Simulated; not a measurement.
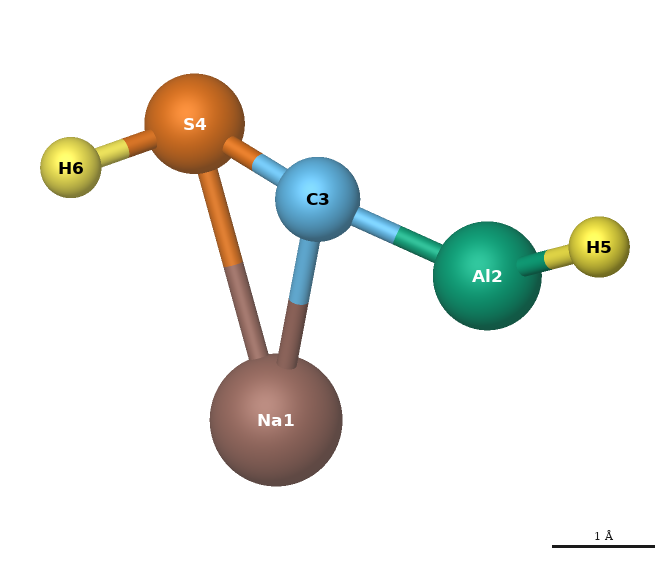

The view is orthographic, and the bar gives the scale. The computed structure is the end point of a PBE-D4/def2-SVP optimisation. No frequency run is at hand to confirm it as a minimum.

Give an XYZ file in the frame of the picture: x to the right, y up, z towards the viewer, origin at the mean of the atomic positions.

```xyz
6
CH2AlNaS
Na  -0.47  -1.78  -1.08
Al   1.60  -0.36   0.33
C   -0.06   0.39   0.19
S   -1.27   1.13  -0.73
H    2.70  -0.08   1.46
H   -2.49   0.70  -0.17
```

Run time: the calculation behind this (6 atoms in its input) took 38 s of wall time on 2 threads of Arm Neoverse V2. The host was shared with other jobs. The program was a development build.
